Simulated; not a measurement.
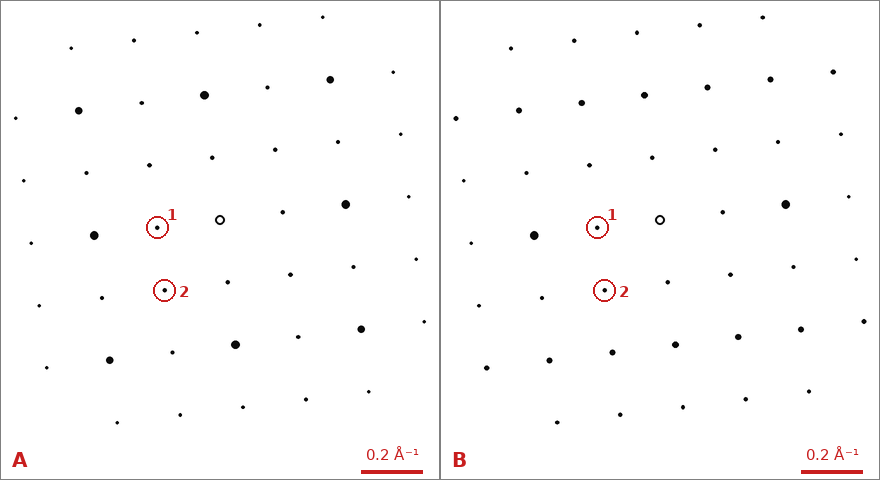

Kinematic electron diffraction patterns (300 kV, B = 0.5 Å², same scale) along [100] of the run's own cell, for the start and the end of one relaxation of ZrPbAu3 with the program, DFT, PAW plane waves, pbe. k mesh 6×6×6. The start is a generated model structure, and the relaxation ends in the nearest stationary point of its symmetry, not necessarily the ground state. Spot 1 is 0 0 -1 and spot 2 is 0 1 -1 in both.

Start structure:

```yaml
crystal:
  lattice:
    - [3.39226, 3.39629, 0.00000]
    - [3.39226, -3.39629, 0.00000]
    - [0.00000, 0.00000, -4.76183]
  atoms:
    - { symbol: Pb, position: [0.00000, 0.00000, 0.00000] }
    - { symbol: Au, position: [0.48200, 0.03800, 0.50000] }
    - { symbol: Au, position: [0.96200, 0.51800, 0.50000] }
    - { symbol: Au, position: [0.48000, 0.52000, 0.00000] }
    - { symbol: Zr, position: [0.46900, 0.53100, 0.50000] }
```

### Which pattern belongs to the start structure, and which to the relaxed one?

A is the start: its cell gives d(1) = 4.762 Å, d(2) = 3.381 Å and an angle of 44.8°. The spot positions hardly differ, so the intensities decide: those computed from the start structure match A, and B is the relaxed structure.

### Name reflections whose intensity changes strongly on relaxation.

0 2 -1 goes from 2.8 to 26 % of the strongest spot; 0 2 0 goes from 98 to 35 % of the strongest spot; 0 2 2 goes from 54 to 20 % of the strongest spot.

### Summarise the relaxation behind the change.

The cell was held fixed; with the mean shift removed, the atoms moved by up to 0.65 Å relative to the cell; the space group stayed Amm2 (No. 38); the free energy fell by 570 meV an atom.

Timing: the run behind this (5 atoms in its input) needed 3.4 min of wall time on 2 threads of Arm Neoverse V1, with a peak memory of 0.54 GiB. Command: `dft run input.yaml --threads 2 --pin off --max-ram 3584MiB --backend cpu --events-out ev --progress --plain --runs-dir out`. The host was shared, so the time is rough. The program was a development build.
